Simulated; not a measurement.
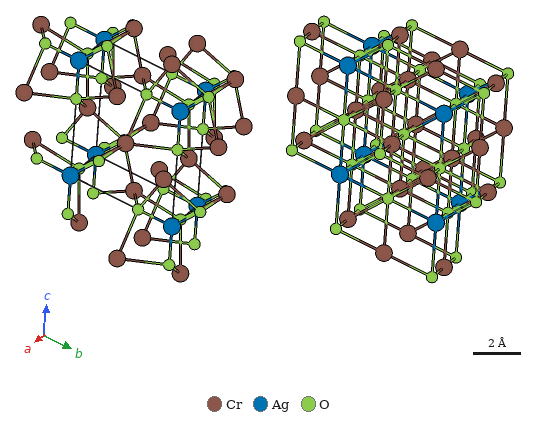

Two geometries of crystalline Cr3AgO4 (built on the Tl3VS4 type) (coarse preliminary run), drawn at one scale. One is the start of a relaxation, the other its converged end. Style: ball-and-stick. Shown: the cell of the calculation, slightly off an axis.

The calculation used an electronic-structure code, DFT PBE, scalar-relativistic, plane waves, PAW. Settings: plane-wave cutoff 420 eV; k-point mesh 4 × 4 × 4; occupations gaussian; smearing width 0.1 eV; collinear spin; cell and atoms relaxed; force threshold 0.04 eV/Å; at most 70 steps.

> Which of the two is the end point?

The right one is the relaxed one. Case: Tl3VS4 type (I-43m, No. 217). The energy falls by 1485 meV per atom in 7 accepted moves (9 points after the start). Largest force component: 7.9 eV/Å at the start, 0.00011 eV/Å at the end. The pressure goes from 41.60 to −0.01 GPa. The SCF was repeated twice at an unchanged geometry on a basis and grid sized afresh for the cell, which shifted the energy by 2.9 meV per atom at most. The largest moves relative to the cell, 0.80 Å, are those of O atoms. Ag and Cr stay in place. The drawn cell changes as follows: a = b = c 5.057 → 4.790 Å (−5.3 %); the volume changes by −15.0 %. Among the contacts that change: Ag–O 3.368 → 2.395 Å, Ag–O 1.689 → 2.395 Å, Cr–O 2.918 → 2.395 Å, Ag–Cr 2.920 → 2.766 Å. New bonds form, among them: Ag–O (3.37 → 2.40 Å), Cr–O (2.92 → 2.40 Å). Bond angles that change, for instance: O–Cr–O 70.7° → 109.5°, O–Cr–O 131.7° → 109.5°, Cr–O–Ag 89.9° → 70.5°. The space group (tolerance 0.01 Å) goes from I-43m (No. 217) to Im-3m (No. 229). The run took 110 s on 1 thread of Arm Neoverse V1, with other jobs on the host, peak memory 0.39 GiB.
